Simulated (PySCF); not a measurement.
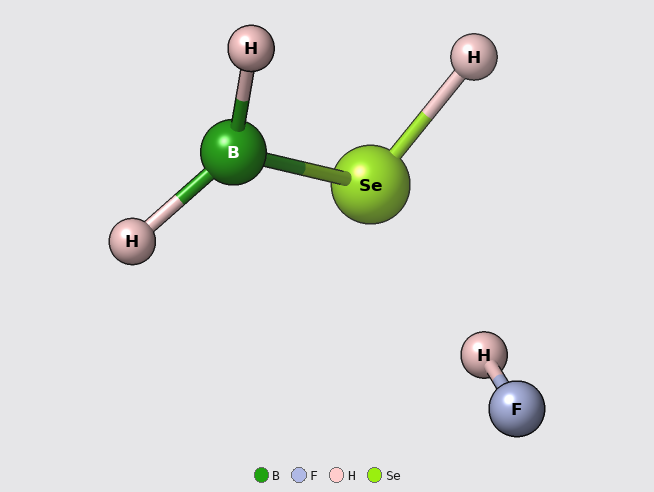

A ball-and-stick model of a molecule.

The computed structure is the end point of a PBE0-D4/def2-TZVP optimisation. No frequency run is at hand to confirm it as a minimum.

Q: Which formula does it have?

A: BFH4Se, 7 atoms: 1 boron, 1 fluorine, 4 hydrogen and 1 selenium. Judged by distances it falls into 2 fragments: BH3Se, HF.

Q: Give the symmetry (Schoenflies symbol).

A: C1.

Cost: the PBE0-D4/def2-TZVP run behind this (7 atoms in its input) took 3.1 min of wall time on 4 threads of Arm Neoverse V2. The host was shared, so the time is rough.
